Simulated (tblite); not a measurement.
# C5H12As2: geometry relaxation (part 4 of 4)

C5H12As2, SMILES [AsH2]C[As]1CCCC1; GFN2-xTB geometry optimisation, gas phase (tblite 0.8.0). 

Geometry of the input (Å):
```
As 3.5029  0.2327  -0.4630
C  1.9257  -0.8988  -0.7356
As 0.4842  -0.5416  0.5205
C  -1.2219  -1.4112  -0.0307
C  -2.0097  -0.2023  -0.4602
C  -1.7271  0.9257  0.4649
C  -0.2482  1.3028  0.3266
H  4.1434  -0.0479  0.9338
H  3.2020  1.7532  -0.6794
H  2.2466  -1.9631  -0.5467
H  1.5544  -0.8871  -1.7707
H  -1.0436  -2.1407  -0.8334
H  -1.6396  -1.8597  0.9041
H  -3.0816  -0.4983  -0.3961
H  -1.8254  0.0893  -1.5119
H  -2.3676  1.8120  0.2670
H  -1.8768  0.6825  1.5321
H  0.0552  1.9516  1.1554
H  -0.0826  1.7102  -0.6691
```

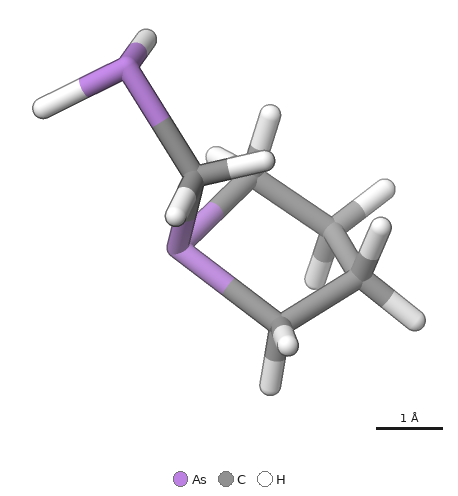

*The geometry at step 86 of the log (stick view, seen at a tilt).*

Trajectory as extended XYZ, continued
```
19
Properties=species:S:1:pos:R:3:forces:R:3 step=84 energy=-586.04845
As    3.3589    0.2878   -0.8490    0.0120   0.0010   0.0080
C     1.6793   -0.7629   -0.7988   -0.0150  -0.0060  -0.0060
As    0.6412   -0.6093    0.8926    0.0070   0.0040  -0.0050
C    -1.0505   -1.4032    0.2003   -0.0120   0.0130   0.0000
C    -1.7963   -0.2899   -0.5249    0.0050   0.0190   0.0110
C    -1.6397    0.9717    0.3154   -0.0100   0.0000  -0.0050
C    -0.1481    1.1890    0.5457   -0.0140   0.0070  -0.0010
H     3.7881   -0.1098    0.5403   -0.0050  -0.0040  -0.0110
H     2.7580    1.5411   -0.2663    0.0030   0.0080   0.0060
H     1.9535   -1.8145   -0.9489    0.0020   0.0030   0.0000
H     1.0612   -0.4738   -1.6559    0.0050  -0.0040  -0.0010
H    -0.8658   -2.2642   -0.4460    0.0140  -0.0030  -0.0040
H    -1.6439   -1.7504    1.0512   -0.0110  -0.0110   0.0090
H    -2.8503   -0.5410   -0.6700    0.0140   0.0020  -0.0010
H    -1.3550   -0.1188   -1.5112   -0.0090  -0.0070   0.0120
H    -2.0972    1.8360   -0.1725    0.0030  -0.0040  -0.0100
H    -2.1431    0.8220    1.2761    0.0120  -0.0070  -0.0070
H     0.0239    1.8783    1.3763    0.0040  -0.0050  -0.0010
H     0.3162    1.6212   -0.3467   -0.0020  -0.0070   0.0060
19
Properties=species:S:1:pos:R:3:forces:R:3 step=86 energy=-586.04857
As    3.3569    0.2884   -0.8516   -0.0010   0.0040  -0.0010
C     1.6762   -0.7617   -0.7990   -0.0010   0.0030   0.0030
As    0.6416   -0.6085    0.8944    0.0010  -0.0030   0.0020
C    -1.0500   -1.4036    0.2027   -0.0090   0.0050  -0.0020
C    -1.7946   -0.2908   -0.5242    0.0020   0.0070   0.0010
C    -1.6396    0.9722    0.3135   -0.0020   0.0010  -0.0040
C    -0.1490    1.1892    0.5481    0.0040   0.0000   0.0030
H     3.7902   -0.1128    0.5346   -0.0040  -0.0050  -0.0010
H     2.7576    1.5410   -0.2645    0.0070   0.0020   0.0050
H     1.9501   -1.8129   -0.9505    0.0010  -0.0040  -0.0010
H     1.0569   -0.4711   -1.6543    0.0010  -0.0030  -0.0090
H    -0.8618   -2.2637   -0.4446    0.0050   0.0020   0.0070
H    -1.6454   -1.7524    1.0520    0.0020  -0.0060   0.0000
H    -2.8482   -0.5421   -0.6711    0.0090   0.0010  -0.0010
H    -1.3517   -0.1210   -1.5098   -0.0070  -0.0060   0.0040
H    -2.0937    1.8353   -0.1790   -0.0080   0.0040  -0.0060
H    -2.1455    0.8251    1.2729    0.0030  -0.0040   0.0010
H     0.0214    1.8770    1.3801    0.0020   0.0010   0.0020
H     0.3189    1.6218   -0.3420   -0.0040   0.0000  -0.0010
19
Properties=species:S:1:pos:R:3:forces:R:3 step=88 energy=-586.04861
As    3.3565    0.2887   -0.8527   -0.0050   0.0030  -0.0020
C     1.6754   -0.7613   -0.7992    0.0040   0.0010  -0.0020
As    0.6415   -0.6084    0.8947   -0.0020  -0.0010   0.0010
C    -1.0507   -1.4035    0.2035    0.0050  -0.0020   0.0040
C    -1.7939   -0.2906   -0.5240   -0.0010  -0.0050  -0.0020
C    -1.6400    0.9724    0.3132    0.0030   0.0060   0.0010
C    -0.1495    1.1895    0.5489    0.0030   0.0000   0.0010
H     3.7907   -0.1142    0.5324   -0.0030  -0.0060   0.0010
H     2.7588    1.5412   -0.2637    0.0060   0.0020   0.0050
H     1.9497   -1.8126   -0.9505    0.0000   0.0000   0.0000
H     1.0563   -0.4712   -1.6550    0.0010  -0.0030  -0.0040
H    -0.8613   -2.2637   -0.4433    0.0010   0.0040   0.0050
H    -1.6459   -1.7528    1.0527    0.0020  -0.0010  -0.0020
H    -2.8468   -0.5421   -0.6730   -0.0030   0.0010   0.0010
H    -1.3496   -0.1216   -1.5087   -0.0020  -0.0020  -0.0060
H    -2.0939    1.8350   -0.1806   -0.0070   0.0030  -0.0010
H    -2.1462    0.8254    1.2723   -0.0010  -0.0020   0.0010
H     0.0206    1.8767    1.3815    0.0010   0.0010   0.0020
H     0.3183    1.6226   -0.3408   -0.0010   0.0010  -0.0010
```

Summary

- outcome: converged
- total energy: −586.0486 eV
- hardware: 1 CPU thread, shared host
- wall time: 1.2 s
- peak memory: 0.18 GiB

Hardware: one thread of Arm Neoverse N1. The machine was shared with other jobs.
